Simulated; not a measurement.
# PtSe2/PtSe2 (1T bilayer): band gap by G0W0 on PBE, part 2 of 3

Wanted: the gap of PtSe2/PtSe2 (1T bilayer) with a many-body correction, and the time that it takes.

PBE, then G0W0 on it, plane waves, PAW. Known limits of the many-body steps: finite bands, screening cutoff and k mesh; no spin-orbit coupling in G0W0; no spin polarisation.

So far. Step 2 (Relaxing the structure): The program's warnings for this run: band table not solved further.

## Step 3: The PBE band structure

Levels along a band path and on the mesh show where this functional puts the band edges.

This step: DFT, PBE, plane waves, PAW; PAW set soft_1.

The cell differs from the one that the last finished run ended in (c 43.900 → 39.600 Å).

input.yaml

```yaml
crystal:
  lattice:
    - [3.7096870707, 0.0, 0.0]
    - [-1.8548435354, 3.2126832433, 0.0]
    - [0.0, 0.0, 39.6]
  atoms:
    - { symbol: Pt, position: [0.0, 0.0, 0.4298689117] }
    - { symbol: Se, position: [0.3333333333, 0.6666666667, 0.4631409329] }
    - { symbol: Se, position: [0.6666666667, 0.3333333333, 0.3963767553] }
    - { symbol: Pt, position: [0.3333333333, 0.6666666667, 0.5701310883] }
    - { symbol: Se, position: [0.6666666667, 0.3333333333, 0.6036232447] }
    - { symbol: Se, position: [0.0, 0.0, 0.5368590671] }
  periodic: [true, true, false]
kpoints:
  mp_grid: { grid: [6, 6, 1] }
  band_path:
    path:
      - [0, 0, 0]
      - [0.5, 0, 0]
      - [0.3333333333333, 0.3333333333333, 0]
      - [0, 0, 0]
    npoints: 10
hamiltonian:
  xc: pbe
  pseudopotentials: { kind: paw, paw: { folder: soft_1 } }
scf:
  occupations: { method: fermi_dirac, width: 0.02 }
  n_extra_bands: 6
output:
  eigenvalues: true
  forces: true
  stress: true
  write_density: true
  write_potential: true
  elf: true
  volumetric_format: npy
```

The run is started by

```sh
> dft run input.yaml --threads 3 --pin off --max-ram 92160MiB --backend cuda --events-out ev --progress --plain --runs-dir out --devices 1 --max-vram 13GiB
```

Numbers of over 12 decimals in the logs are rounded to 6 here.

The log of the run:

```text
[...]
GPUs: using 1 of 1 available (devices: 1).
[...]
GPU FFT provider: cuFFT
GPU libraries: cuBLAS 13.8.2, cuFFT 12.4.0, cuSOLVER 12.3.4
Crystal: 6 atoms, lattice volume = 471.955 Å³
Basis set: ecut = 420 eV, 9289 PW (Γ), exchange–correlation on 50×50×540 points (8 copies of the dense FFT grid, shifted against one another)
Bands: 56, of which v1, the nominal top of the filled ones, is band 50 counted from 1 (49 counted from 0)
Symmetry: 12 space group operations
[...]
k-points: 7 of 36
[...]
GPU buffer pool allocated for 168750 grid points (all kernels)
[...]
SCF iter   1: F=—  HF=-46929.670031 eV  |F-HF|=—  |Δ(HF+E_count)|=         —  Δρ=4.14e-2  dr2=8.88e0  ethr=3.10e-3  ⟨swp⟩=13.0  Hψ=2031  notcnv=0
[...]
SCF iter  11: F=-46928.062124 eV  HF=-46928.062124 eV  |F-HF|=1.13e-9  |Δ(HF+E_count)|=   9.32e-8  Δρ=8.39e-7  dr2=1.50e-8  ethr=1.00e-10  ⟨swp⟩=25.9  Hψ=4151  notcnv=0
SCF 1 converged in 11 iterations: F = -46928.062124 eV  dr2 = 1.50e-8
[...]
NSCF: frozen V_eff on 31 k-points
WARN: The input density's exchange-correlation potential varies sharply where the density is thin. Do not read a vacuum level from v_tot or v_xc, or from such a field of the output density. On a cell that repeats whose density bears no net charge and no dipole along the vacuum's axis use v_es (v_loc + v_h of the components); under efield.dipole_correction with no amplitude use v_es + v_field, which holds any external [...]
SCF converged after 11 iterations
Free energy (F): -46928.062124 eV
[...]
Internal energy: -46928.062124 eV  (E = F + TS)
E sigma→0 (E₀):  -46928.062124 eV
Fermi energy:    -4.746768 eV
[...]
--- Forces (eV/Å), atoms counted from 1 ---
  atom   1  Pt    -0.00000000    -0.00000000    -0.08289178
  atom   2  Se     0.00000000    -0.00000000    -0.04586802
  atom   3  Se    -0.00000000    -0.00000000    -0.10272771
  atom   4  Pt     0.00000000     0.00000000     0.08289178
  atom   5  Se     0.00000000     0.00000000     0.10272771
  atom   6  Se    -0.00000000     0.00000000     0.04586802
  max |Σ_I F_I| component: 6.94e-18 eV/Å
--- 2D stress c σ (N/m, compression-positive) ---
        3.005509      -0.000000       0.000000
       -0.000000       3.005509       0.000000
        0.000000       0.000000       0.000000
  P = ½ c Tr σ = 3.0055 N/m
--- Band table (eV; the first three rows and the last of 7) ---
  k-point 0: bands = [... 46 lower, -5.7699, -5.6287, -5.6287, -5.5012, -2.7966, -2.7966, -2.6679, -2.6679, ... 2 higher]
  k-point 1: bands = [... 46 lower, -5.8689, -5.8481, -5.6820, -5.2331, -4.0937, -3.7967, -3.1566, -2.9430, ... 2 higher]
  k-point 2: bands = [... 46 lower, -6.6057, -6.4913, -6.4478, -6.0830, -4.1533, -3.4445, -3.2588, -2.9467, ... 2 higher]
  k-point 6: bands = [... 46 lower, -6.7206, -6.6169, -6.6158, -6.6158, -4.2808, -3.9191, -3.9191, -3.5490, ... 2 higher]
```

Run time: 6 s. Hardware: 1 × NVIDIA H100 80GB HBM3 (shared by 6 runs) with 3 threads of AMD EPYC 7R13 (Zen 3), shared host; peak memory 1.1 GiB; 10 s of CPU time.

Numbers from this step:

```
filled bands                    : 50
gap                             : 0.6581 eV
valence top at                  : k = (0.067, 0.067, 0.000)
conduction bottom at            : k = (0.250, 0.000, 0.000)
least direct gap                : 1.103 eV
cell height                     : 39.6 Å
thickness between outer atoms   : 8.207 Å
ionisation potential (top face) : 5.137 eV
electron affinity (top face)    : 4.478 eV
```

Over mesh and path the gap is 0.658 eV, from k = (0.067, 0.067, 0.000) to k = (0.250, 0.000, 0.000). The least direct gap found is 1.103 eV, at k = (0.200, 0.000, 0.000). On the 6×6×1 mesh alone the same run gives 0.952 eV, so that mesh misses an edge of PBE: 0.952 − 0.658 = +0.294 eV. The program's warnings for this run: xc potential rough in thin density.

Electronic bands along the path, in eV, zero at the top of the highest nominally filled band:

| point | band 47 | band 48 | band 49 | band 50 | band 51 | band 52 | band 53 | band 54 |
| --- | --- | --- | --- | --- | --- | --- | --- | --- |
| Γ | -0.63 | -0.49 | -0.49 | -0.36 | 2.34 | 2.34 | 2.47 | 2.47 |
| M | -2.45 | -2.27 | -2.23 | -1.77 | 1.60 | 1.96 | 2.15 | 2.32 |
| K | -1.58 | -1.48 | -1.48 | -1.48 | 0.86 | 1.22 | 1.22 | 1.59 |
| Γ | -0.63 | -0.49 | -0.49 | -0.36 | 2.34 | 2.34 | 2.47 | 2.47 |

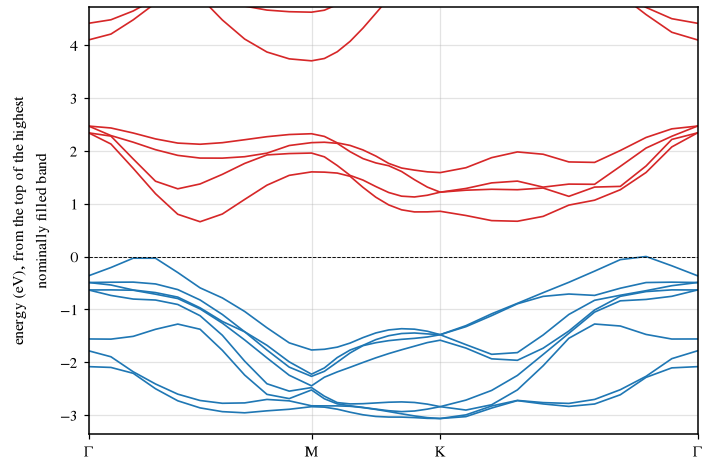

Electronic bands along the path; lines of filled and empty bands in two colours.

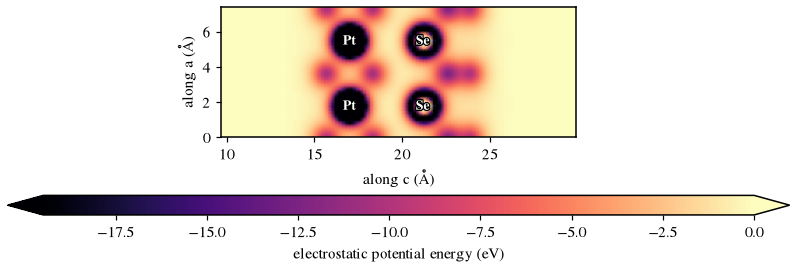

Electrostatic potential energy in the ca plane at fractional y = 0.000, with atoms of Pt and Se within 0.2 Å of it. With pseudopotentials it is smooth inside the atoms' cores, unlike the true potential. The map starts off the cell's origin, so that atoms lie inside it. The far vacuum is left out of the map.

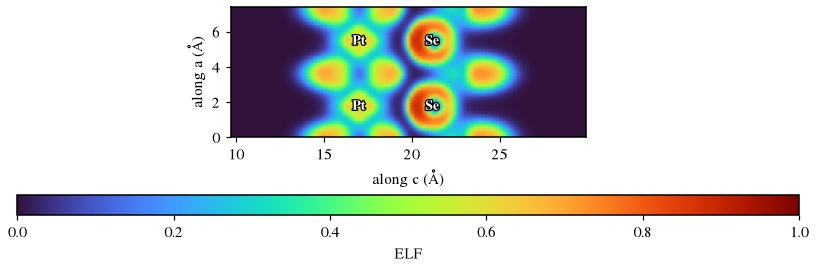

ELF in the ca plane at fractional y = 0.000, with atoms of Pt and Se within 0.2 Å of it. It is the smooth field of the valence electrons, not physical close to the nuclei. The map starts off the cell's origin, so that atoms lie inside it. The far vacuum is left out of the map.

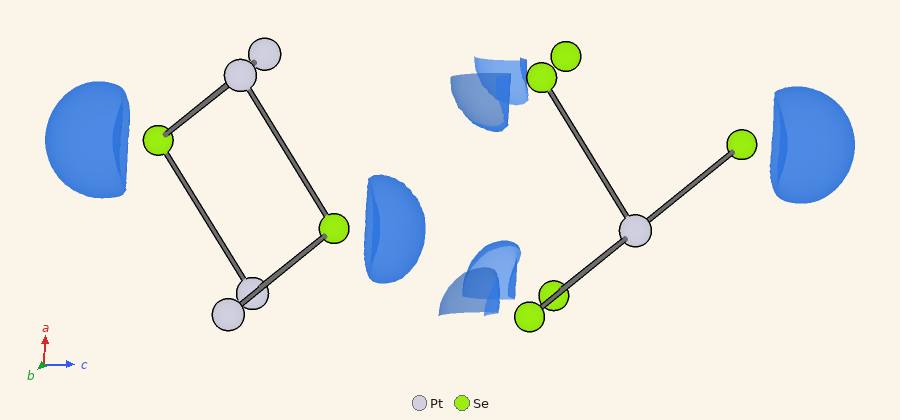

Surface of ELF = 0.81. Bonds to atoms that aren't drawn are left out.

## Step 4: One-shot GW

G0W0 replaces the xc potential by a self-energy built once from the orbitals of the start. Levels are corrected in the window of bands that the input names, at points of the mesh.

This step: G0W0 on PBE, plane waves, PAW; PAW set soft_1.

input.yaml, the sections that differ from step 3:

```yaml
kpoints:
  mp_grid: { grid: [6, 6, 1] }
scf:
  occupations: { method: fixed }
  convergence: { dr2_threshold: 1.0e-10 }
gw:
  n_empty_bands: 766
  ecut_chi: 80.0
  qp_bands: [v2, c2]
  qp_kpoints: band_edges
  screening: { model: contour_deformation }
# crystal, hamiltonian: as in step 3
# output: removed
```

The log of the run:

```text
GPUs: using 1 of 1 available (devices: 1).
[...]
GPU FFT provider: cuFFT
GPU libraries: cuBLAS 13.8.2, cuFFT 12.4.0, cuSOLVER 12.3.4
Crystal: 6 atoms, lattice volume = 471.955 Å³
Basis set: ecut = 420 eV, 9289 PW (Γ)
Bands: 60, of which v1, the nominal top of the filled ones, is band 50 counted from 1 (49 counted from 0)
Symmetry: 12 space group operations
[...]
k-points: 7 of 36
[...]
GPU buffer pool allocated for 168750 grid points (all kernels)
[...]
SCF iter   1: F=—  HF=-46929.656713 eV  |F-HF|=—  |Δ(HF+E_count)|=         —  Δρ=4.13e-2  dr2=8.82e0  ethr=3.10e-3  ⟨swp⟩=6.6  Hψ=1657  notcnv=0  defer=50
[...]
SCF iter  15: F=-46928.062055 eV  HF=-46928.062055 eV  |F-HF|=2.33e-10  |Δ(HF+E_count)|=  2.04e-10  Δρ=3.29e-8  dr2=8.37e-12  ethr=1.00e-12  ⟨swp⟩=3.3  Hψ=915  notcnv=0
SCF 1 converged in 15 iterations: F = -46928.062055 eV  dr2 = 8.37e-12
[...]
the band table was solved once the SCF had ended and its energy, with any forces and stress, was formed, with the checks that follow a solve (2126 applications of the Hamiltonian). They found nothing against the state; the energy, forces and stress were not computed again (output.eigenvalues in the input reference)
[...]
G₀W₀ screening: q 1/7
[... further progress lines ...]
SCF converged after 15 iterations
Free energy (F): -46928.062055 eV
[...]
Internal energy: -46928.062055 eV  (E = F + TS)
E sigma→0 (E₀):  -46928.062055 eV
Fermi energy:    -5.232914 eV
[...]
--- Band table (eV; the first three rows and the last of 7) ---
  k-point 0: bands = [... 46 lower, -5.7698, -5.6286, -5.6286, -5.5010, -2.7964, -2.7964, -2.6677, -2.6677, ... 6 higher]
  k-point 1: bands = [... 46 lower, -5.8688, -5.8480, -5.6819, -5.2329, -4.0935, -3.7965, -3.1564, -2.9429, ... 6 higher]
  k-point 2: bands = [... 46 lower, -6.6056, -6.4912, -6.4476, -6.0828, -4.1531, -3.4443, -3.2586, -2.9465, ... 6 higher]
  k-point 6: bands = [... 46 lower, -6.7204, -6.6168, -6.6156, -6.6156, -4.2807, -3.9190, -3.9190, -3.5488, ... 6 higher]
  ° read free of the cell's end (the report's vacuum.weakly_bound_levels)
--- G₀W₀: contour deformation, 7 samples at zero and on the imaginary axis and 1 off it, 36 q-points, 766 empty bands' worth ---
  eigenvalues of the whole cell's RPA ε∞ on this k-mesh (on a slab, of 1 + 4πα/V) = 1.2476, 6.2713, 6.2713; static W/v taken at q = 0 is 0.332492
  bands read: the sum over 816 bands ends inside a degenerate multiplet in 1 slot, whose members it reads at an even weight; the widest, k=6: bands 816 to 817 (counted from 1) at 1/2 each
  gw.qp_kpoints: band_edges: 6 of 7 stored k-points solved, in 1 pass; an edge of the gap read off the rows below is read off those points alone
    valence top: of the k-points left out ik 3 came nearest to being solved in a further pass, in band 50 (counted from 1, as in the quasiparticle table): it holds the edge there only if its correction is more favourable than any solved in that band by at least 1.672 eV; those differ by 0.070 eV
    conduction bottom: of the k-points left out ik 3 came nearest to being solved in a further pass, in band 51 (counted from 1, as in the quasiparticle table): it holds the edge there only if its correction is more favourable than any solved in that band by at least 0.745 eV; those differ by 0.081 eV
    ik  band        ε_KS         Σx   Σc(E_QP)       V_xc       Z   E_QP_lin       E_QP  E_QP is
     0    49     -5.6286   -17.7049     1.2793   -16.1500  0.7156    -5.9072    -5.9042  root
     0    50     -5.5010   -16.6512     1.0757   -15.3023  0.7141    -5.7770    -5.7742  root
     0    51     -2.7964   -17.0244    -3.0093   -20.4501  0.6843    -2.3687    -2.3800  root
     0    52     -2.7964   -17.0244    -3.0093   -20.4501  0.6843    -2.3687    -2.3800  root
     1    49     -5.6819   -19.4843     1.6860   -17.5244  0.7154    -5.9587    -5.9557  root
     1    50     -5.2329   -19.1819     1.3888   -17.5645  0.7174    -5.4633    -5.4615  root
     1    51     -4.0935   -16.1874    -2.5477   -19.0862  0.7243    -3.7378    -3.7425  root
     1    52     -3.7965   -16.2349    -2.6841   -19.2863  0.7163    -3.4230    -3.4294  root
     2    49     -6.4476   -21.1955     2.3755   -18.5267  0.7004    -6.7440    -6.7409  root
     2    50     -6.0828   -20.1435     2.1619   -17.6827  0.7022    -6.3857    -6.3817  root
     2    51     -4.1531   -16.9348    -2.6304   -19.9506  0.7195    -3.7620    -3.7677  root
     2    52     -3.4443   -16.2242    -3.0112   -19.6220  0.6951    -3.0520    -3.0578  root
     4    49     -5.8466   -18.7479     1.7927   -16.6408  0.7074    -6.1655    -6.1609  root
     4    50     -5.6248   -20.5140     1.8999   -18.3565  0.7132    -5.8850    -5.8824  root
     4    51     -4.1637   -15.3694    -2.6926   -18.3977  0.7220    -3.8237    -3.8280  root
     4    52     -3.9980   -16.6094    -2.8097   -19.8293  0.7176    -3.5810    -3.5880  root
     5    49     -6.3687   -22.6410     2.7468   -19.6054  0.6969    -6.6616    -6.6575  root
     5    50     -6.2618   -22.0377     2.5905   -19.1533  0.7014    -6.5600    -6.5556  root
     5    51     -4.1915   -15.7516    -2.6828   -18.7761  0.7206    -3.8453    -3.8498  root
     5    52     -3.6854   -16.2316    -3.0695   -19.7088  0.7068    -3.2671    -3.2776  root
     6    49     -6.6156   -24.8684     3.3359   -21.2609  0.6921    -6.8910    -6.8872  root
     6    50     -6.6156   -24.8684     3.3359   -21.2609  0.6921    -6.8910    -6.8872  root
     6    51     -4.2807   -15.3498    -2.8341   -18.5200  0.7210    -3.9405    -3.9447  root
     6    52     -3.9190   -15.9326    -3.0032   -19.3334  0.7118    -3.5141    -3.5214  root
```

Elapsed: 53 s, on 1 × NVIDIA H100 80GB HBM3 (shared by 6 runs) with 3 threads; peak memory 2.8 GiB; 81 s of CPU time.

This step gave:

```yaml
bands_summed: 816
plane_waves_in_the_screening_matrix: 795
q_points_in_the_mesh: 36
g0w0_gap_over_the_corrected_points: 1.517 eV
k_of_the_valence_top: 0, 0.1667, 0
k_of_the_conduction_bottom: 0.3333, 0.3333, 0
starting_gap_on_the_mesh: 0.9522 eV
z_at_the_valence_top: 0.7174
z_at_the_conduction_bottom: 0.7210
least_direct_g0w0_gap_over_the_corrected_points: 1.719 eV
```

Over 6 of 7 irreducible mesh points the G0W0 gap is 1.517 eV, from k = (0.000, 0.167, 0.000) to k = (0.333, 0.333, 0.000). The PBE gap of this run on the mesh is 0.952 eV. The two states that bound the G0W0 gap lie that far apart at the start, so the correction of the gap is 1.517 − 0.952 = +0.565 eV.

Labels follow the order of the start: v1 is the top filled band, c1 the lowest empty one; levels that stay degenerate share a row, the window can cut a multiplet, doubted levels are not marked in this list, bands outside the window were not corrected, and the list may be a part of the corrected levels. Levels before and after the correction, in eV, zero at the valence-band top of each column:

|  | conduction bottom | valence top |
| --- | --- | --- |
| Kohn-Sham | 0.95 | 0.00 |
| G0W0 | 1.52 | 0.00 |

|  | level | occupation | energy (eV) |
| --- | --- | --- | --- |
| Kohn-Sham | (0 0.167 0) v2 | 2 | -0.449 |
| Kohn-Sham | (0 0.167 0) v1 | 2 | 0.000 |
| Kohn-Sham | (0 0.167 0) c1 | 0 | 1.139 |
| Kohn-Sham | (0 0.167 0) c2 | 0 | 1.436 |
| Kohn-Sham | (0.333 0.333 0) v2-v1 | 2 | -1.383 |
| Kohn-Sham | (0.333 0.333 0) c1 | 0 | 0.952 |
| Kohn-Sham | (0.333 0.333 0) c2 | 0 | 1.314 |
| G0W0 | (0 0.167 0) v2 | 2 | -0.494 |
| G0W0 | (0 0.167 0) v1 | 2 | 0.000 |
| G0W0 | (0 0.167 0) c1 | 0 | 1.719 |
| G0W0 | (0 0.167 0) c2 | 0 | 2.032 |
| G0W0 | (0.333 0.333 0) v2-v1 | 2 | -1.426 |
| G0W0 | (0.333 0.333 0) c1 | 0 | 1.517 |
| G0W0 | (0.333 0.333 0) c2 | 0 | 1.940 |

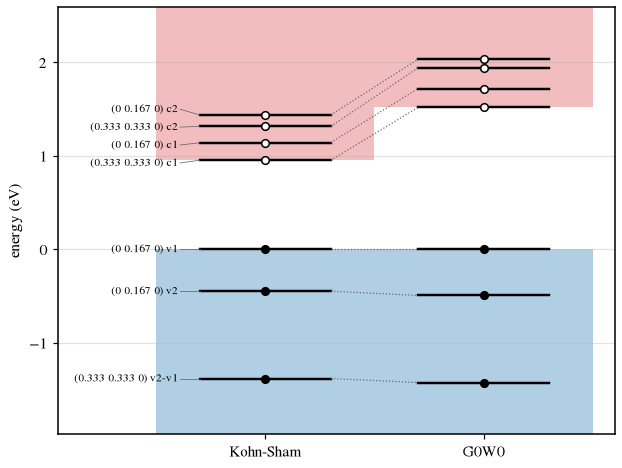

Levels before and after the correction. Shaded: valence and conduction bands. Filled marks are occupied levels, open marks empty ones.

The parts of the quasiparticle energy for the two states that bound the G0W0 gap, in eV on the run's own scale (QP = start + Σx + Σc − Vxc, with Σc at the quasiparticle energy):

| edge | k | band | start | Σx | Σc | Vxc | Z | QP |
| --- | --- | --- | --- | --- | --- | --- | --- | --- |
| valence top | (0.000, 0.167, 0.000) | 50 | −5.233 | −19.182 | 1.389 | −17.564 | 0.717 | −5.462 |
| conduction bottom | (0.333, 0.333, 0.000) | 51 | −4.281 | −15.350 | −2.834 | −18.520 | 0.721 | −3.945 |

(Part 2 of 3 ends here.)

[Paths, hosts, dates, memory and timing lines, banners, echoed tables and standing remarks are left out of the program output.]

[Logs are printed without paths, hosts, clocks, repeated set-up lines and the standing remarks that a program may print on its own settings, such as how far it seeks lower states.]

[Runs of the session that timed out or met a known fault of the program may be left out.]

[Cells called generated may have been cut or substituted from an entry of the Crystallography Open Database or the Materials Project.]

[Hosts, paths, dates, database ids (printed as entryN), source tags and the programs' standing remarks are cut or masked in the printed files.]
